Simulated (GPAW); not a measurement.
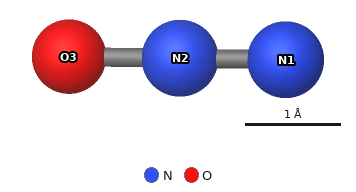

*The structure as given in the input (ball-and-stick view, seen on its broad side; atoms are numbered from 1 in the order of the input).*

Bond lengths as drawn: N–N 1.12 Å and N–O 1.17 Å.

**N2O: property calculation**

N2O, SMILES N#[N+][O-], computed with PBE/real-space grid, RKS, scalar-relativistic datasets (GPAW 26.7.0).

The geometry comes from this level: PBE0-D4/def2-TZVP.

## The input (sp.py)
```python
import numpy as np
from ase import Atoms
from ase.units import Debye
from gpaw import GPAW

# Geometry
mol = Atoms('NNO',
    positions=[[ -0.511700,   1.001300,  -0.167900],
               [ -0.008400,   0.016500,  -0.002800],
               [  0.520100,  -1.017800,   0.170700]])
mol.center(vacuum=4.5)

# GPAW settings
gpaw_calc = GPAW(mode='fd', h=0.18, maxiter=150, xc='PBE', txt='-')
mol.calc = gpaw_calc

energy = mol.get_potential_energy()
print(f'Energy = {energy:.5f} eV')
forces = mol.get_forces()
print('Forces (eV/Ang)')
for symbol, f in zip(mol.symbols, forces):
    print(f'{symbol:2} {f[0]:9.4f} {f[1]:9.4f} {f[2]:9.4f}')
dipole = mol.get_dipole_moment() / Debye
print(f'Dipole = {np.linalg.norm(dipole):.3f} D')
homo, lumo = gpaw_calc.get_homo_lumo()
print(f'HOMO = {homo:.3f} eV')
print(f'LUMO: {lumo:.3f} eV')
print(f'Gap                     {lumo - homo:.3f} eV')
```

Machine: 1 thread of Intel Xeon (Granite Rapids), 64 GiB of memory available, shared host.

Run as:
```bash
OMP_NUM_THREADS=1 python sp.py
```

## Output
```
__  _  _
 | _ |_)|_||  |
 |__||  | ||/\| - 26.7.0

units:  Angstrom and eV
cores:  1
OpenMP: False

Versions:
  Python: 3.12.14
  ASE:    3.29.0
  Numpy:  2.5.5
  Scipy:  1.18.1
  Libxc:  7.0.0

        _gpaw.cpython-312-x86_64-linux-gnu.so

Input parameters:
  mode=FD(),
  h=0.18,
  maxiter=150,
  xc=XC(name='PBE')

Diagonalizing LCAO Hamiltonian
Converting LCAO to fd mode
        .------------------------.
       /|                        |
      / |                        |
     /  |                        |
    /   |                        |
   /    |                        |
  /     |                        |
 *      |                        |
 |      |                        |
 |      |       NNO              |
 |      |                        |
 |      .------------------------.
 |     /                        /
 |    /                        /
 |   /                        /
 |  /                        /
 | /                        /
 |/                        /
 *------------------------*

Atoms  # Å, Bohr magnetons
|   | symbol |        x |        y |        z |    initial magnetic moments |
|---|--------|----------|----------|----------|-----------------------------|
| 0 |      N | 4.500000 | 6.519100 | 4.500000 | ( 0.0000,  0.0000,  0.0000) |
| 1 |      N | 5.003300 | 5.534300 | 4.665100 | ( 0.0000,  0.0000,  0.0000) |
| 2 |      O | 5.531800 | 4.500000 | 4.838600 | ( 0.0000,  0.0000,  0.0000) |

Unit cell  # Å
| periodic |         x |         y |        z |   lengths |    angles |
|----------|-----------|-----------|----------|-----------|-----------|
|       no | 10.031800 |  0.000000 | 0.000000 | 10.031800 | 90.000000 |
|       no |  0.000000 | 11.019100 | 0.000000 | 11.019100 | 90.000000 |
|       no |  0.000000 |  0.000000 | 9.338600 |  9.338600 | 90.000000 |

Number of symmetries: 1
Symmetry operations  # r_c * U_cc + t_c -> r_c
|   | kind |            matrix            |
|---|------|------------------------------|
| 0 |  E   |  1, 0, 0,  0, 1, 0,  0, 0, 1 |

BZ-sampling:
  Number of BZ points: 1
  Number of IBZ points: 1

  Monkhorst-Pack size: [1, 1, 1]
  Monkhorst-Pack shift: [0, 0, 0]

K-points  # in reciprocal-cell coordinates
|   |                                coordinates |     weight |
|---|--------------------------------------------|------------|
| 0 | (  0.00000000,   0.00000000,   0.00000000) | 1.00000000 |

Uniform wave function grid shape: (np.int64(55), np.int64(59), np.int64(51))
Spin-components: 1 (collinear spins)
Bands:           12
Projectors:      15
Spin-degeneracy: 2
Datatype:        float64

  Storage: CPU
  Wave functions: 15_887_520 bytes (15_887_520 per core)

Parallelization:
  kpt:    1
  domain: 1
  band:   1

Density:
  Valence electrons: 16.0
  Components: 1
  Grid points: [56 60 52]
  Charge: 0.0  # |e|

Potential:
  Grid points: [56 60 52]

species:
  N:
    name:    Nitrogen
    Z:       7.0
    valence: 5
    core:    2
    charge:  0.0  # [|e|]
    file:    N.PBE.gz
    compensation charges:
      type: gauss
      rc: 0.18  # [Å]
      lmax: 2
    cutoffs:
      filter: 1.11  # [Å]
      core: 0.96  # [Å]
    projectors
    | kind |    occ | energy [eV] | rcut [Å] |
    |------|--------|-------------|----------|
    |   2s |  2.000 |     -18.583 |    0.603 |
    |   2p |  3.000 |      -7.089 |    0.529 |
    |    s |        |       8.629 |    0.603 |
    |    p |        |      20.123 |    0.529 |
    |    d |        |       0.000 |    0.577 |

    Using partial waves for N as LCAO basis

  O:
    name:    Oxygen
    Z:       8.0
    valence: 6
    core:    2
    charge:  0.0  # [|e|]
    file:    O.PBE.gz
    compensation charges:
      type: gauss
      rc: 0.21  # [Å]
      lmax: 2
    cutoffs:
      filter: 1.17  # [Å]
      core: 0.83  # [Å]
    projectors
    | kind |    occ | energy [eV] | rcut [Å] |
    |------|--------|-------------|----------|
    |   2s |  2.000 |     -23.961 |    0.688 |
    |   2p |  4.000 |      -9.029 |    0.598 |
    |    s |        |       3.251 |    0.688 |
    |    p |        |      18.182 |    0.598 |
    |    d |        |       0.000 |    0.619 |

    Using partial waves for O as LCAO basis

Reference energy: -5004.295310  # eV

eigensolver:
  PPCG
  Converge bands: occupied
  niter=2

density mixing:
  MSR1-Mixer
  Pratt-step length: 0.05
  Maximum mixing coefficient: 0.75
  Old densities: 10
  SVD Regularization: 0.005
  Good broyden scale: 1.0
  Trust region scale: 1.0
  Backstep threshold: 4.0
  History deletion threshold: 6.0
  Fourier metric: weight=20.0, sigma=0.015

occupation numbers:
  # Zero width

FastPoissonSolver using
    Stencil: 6*3+1=19 point O(h^6) finite-difference Laplacian
    FFT axes: []
    FST axes: [np.int64(2), np.int64(0), np.int64(1)]

xc functional:
  name: PBE with 2 nearest neighbor stencil
interpolation: tri-quintic # 5. degree polynomial

Initialization done in: 1.127 s

convergence criteria:
- Maximum [total energy] change in last 3 cyles: 0.0005 eV / valence electron
- Maximum integral of absolute [dens]ity change: 0.0001 electrons / valence electron
- Maximum integral of absolute [eigenst]ate change: 4e-08 eV^2 / valence electron
maximum number of iterations: 150

SCF iterations
|iter     |     time |      energy | eigst |  dens |
|---------|----------|-------------|-------|-------|
|iter:   1| 00:00:02 |  -23.252502 | +1.27 |       |
|iter:   2| 00:00:03 |  -23.094091 | +0.08 | -0.90 |
|iter:   3| 00:00:03 |  -22.066785 | +0.12 | -0.95 |
|iter:   4| 00:00:04 |  -22.055614 | -0.37 | -1.49 |
|iter:   5| 00:00:05 |  -22.052502 | -1.19 | -1.82 |
|iter:   6| 00:00:05 |  -22.050482c| -1.89 | -2.00 |
|iter:   7| 00:00:06 |  -22.050598c| -2.94 | -2.75 |
|iter:   8| 00:00:06 |  -22.050605c| -3.80 | -3.33 |
|iter:   9| 00:00:07 |  -22.050607c| -4.52 | -3.90 |
|iter:  10| 00:00:08 |  -22.050607c| -5.21 | -4.25c|
|iter:  11| 00:00:08 |  -22.050607c| -5.82 | -4.88c|
|iter:  12| 00:00:09 |  -22.050607c| -6.43 | -5.27c|
|iter:  13| 00:00:10 |  -22.050607c| -7.19 | -5.58c|
|iter:  14| 00:00:10 |  -22.050607c| -7.49c| -5.89c|

Converged in 14 steps
SCF loop duration: 8.562 s (0.612 s/step)
Energy contributions relative to reference atoms: (reference = -5004.295310)

Energy contributions:
  Kinetic:          29.685592
  Coulomb:         -32.582664
  Zero:              1.289591
  External:          0.000000
  Xc:              -20.443126
  Entropy:           0.000000
  Spinorbit:         0.000000
  ----------------------------
  Free energy:     -22.050607
  Extrapolated:    -22.050607

dipole moment: (0.016593, -0.032474, 0.005441)  # |e|*Ang

Fermi level: -4.908
Eigenvalues  # (at kpt = [0.000, 0.000, 0.000])
| band index |      eig [eV] | occ [0-2] |
|------------|---------------|-----------|
|          0 |       -31.655 |     2.000 |
|          1 |       -27.465 |     2.000 |
|          2 |       -14.917 |     2.000 |
|          3 |       -14.107 |     2.000 |
|          4 |       -14.102 |     2.000 |
|          5 |       -11.420 |     2.000 |
|          6 |        -8.399 |     2.000 |
|          7 |        -8.397 |     2.000 |
|          8 |        -1.418 |     0.000 |
|          9 |        -1.416 |     0.000 |
|         10 |        -0.438 |     0.000 |
|         11 |         1.346 |     0.000 |

Gap: 6.979 eV
Transition (v -> c):
  (s=0, k=0, n=7, [0.00, 0.00, 0.00]) -> (s=0, k=0, n=8, [0.00, 0.00, 0.00])
No difference between direct/indirect transitions
vacuum-level: 0.000  # V
Energy = -22.05061 eV

Forces  # eV/Ang
|        x |        y |        z |
|----------|----------|----------|
| -0.98220 |  1.95494 | -0.37955 |  # N    0
|  0.41535 | -0.79754 |  0.11809 |  # N    1
|  0.60670 | -1.15619 |  0.18913 |  # O    2

Force computation time: 0.023  # s
Forces (eV/Ang)
N    -0.9822    1.9549   -0.3795
N     0.4153   -0.7975    0.1181
O     0.6067   -1.1562    0.1891
Dipole = 0.177 D
HOMO = -8.397 eV
LUMO: -1.418 eV
Gap                     6.979 eV
```

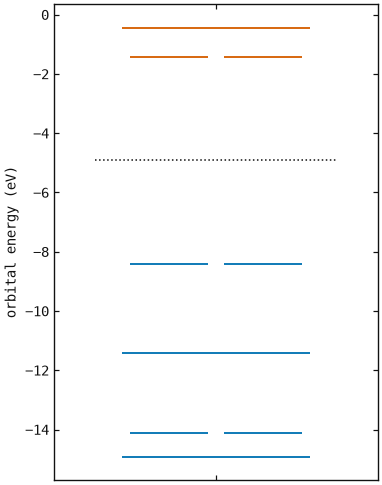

*Orbital energies near the frontier; the dotted line parts filled from empty levels, and levels within 0.02 eV of each other stand side by side.*

Highest filled −8.40 eV, lowest empty −1.42 eV, 6.98 eV apart.

## Summary

| quantity | value |
| --- | --- |
| outcome | converged |
| energy relative to the program's reference atoms | −22.0506 eV |
| largest force | 2.220 eV/Å |
| HOMO | −8.40 eV |
| LUMO | −1.42 eV |
| dipole moment | 0.18 D |
| wall time | 10 s |
| peak memory | 0.43 GiB |
